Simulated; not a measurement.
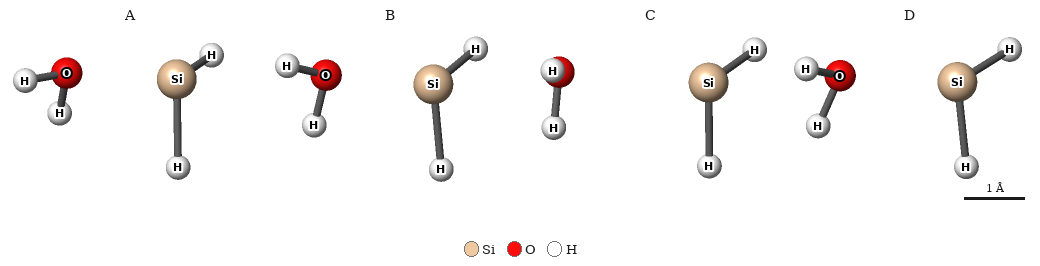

4 geometries from one relaxation of SiH4O, in shuffled order. A ball-and-stick model, seen face on.

The run was meant to prepare an end point of a later path (reaction) calculation, from a guessed geometry; whether the relaxed structure still is that end point isn't judged here.

Computed with RKS r2SCANh/def2-SVP. (no spin polarisation; force threshold 0.03 eV/Å; at most 50 steps)

### Order the frames from highest to lowest energy.

C, D, B, A. They are steps 0, 2, 4, 7, at +53.3 kJ/mol, +20.5 kJ/mol, +2.26 kJ/mol relative to the last. The largest move after the best rigid fit is that of the O atom, 0.57 Å. Largest moves by element: O 0.57 Å, H 0.52 Å, Si 0.22 Å. Some distances before and after: O–Si 2.855 → 2.069 Å, H–O 0.983 → 0.966 Å, H–Si 1.532 → 1.539 Å. Among the angles between lasting bonds that change: H–O–H 103.3° → 106.9°. The energy falls by 53.3 kJ/mol in 7 geometry steps. Largest force component: 1.2 eV/Å at the start, 0.022 eV/Å at the end. Cost: 12 s on 1 thread of Arm Neoverse V2, on a shared host, peak memory 0.11 GiB.

Limits of the set-up: the start holds two separate molecules, 2.7 Å apart at their closest, whose relative position is a soft coordinate and is computed without a dispersion correction.
